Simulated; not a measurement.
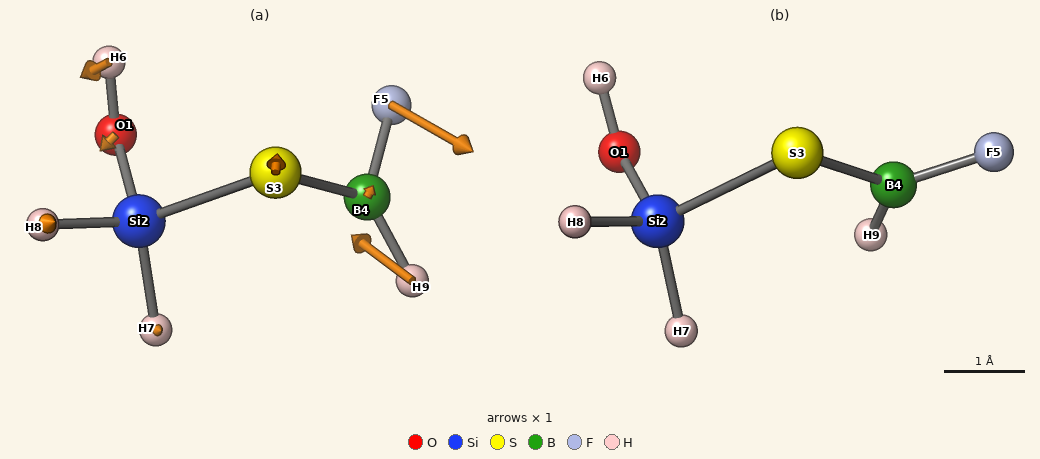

The structure of BSiH4SOF (coarse preliminary run) before (left) and after (right) a relaxation, at one scale. The orange arrows give the displacements, at their true length.

A ball-and-stick model, seen from a free direction.

The start comes from a force field.

Level of theory: RKS PBE-D4/def2-SVP. (force threshold 0.03 eV/Å; at most 200 steps)

> Describe what moved and what it gained.

The atom that moves furthest after the best rigid fit is F5 (1.57 Å). Largest moves by element: F 1.57 Å, H 1.29 Å, S 0.31 Å, O 0.30 Å, B 0.18 Å, Si 0.02 Å. Some distances before and after: B4–F5 1.455 → 1.332 Å, S3–B4 1.924 → 1.815 Å, Si2–H8 1.452 → 1.503 Å, O1–H6 1.015 → 0.974 Å. Bond angles that change, for instance: Si2–O1–H6 104.7° → 115.6°, S3–Si2–H8 110.9° → 103.2°, Si2–S3–B4 89.7° → 97.2°. Among other motions, groups turn about S3–B4 by about 85°. After 19 accepted moves (21 points after the start) the energy has fallen by 19.9 kcal/mol. Largest force component: 3.2 eV/Å at the start, 0.011 eV/Å at the end. The line search rejected the trial steps at points 8, 15 of the run, counted from 0.

Time and hardware: the run behind this (9 atoms in its input) took 15 s of wall time on 4 threads of Intel Xeon 6975P-C. The command was `dft run in.yaml --threads 4 --pin off --events-out ev --progress --plain --max-ram 10444MiB`. The host was shared with other jobs. The program was a development build.
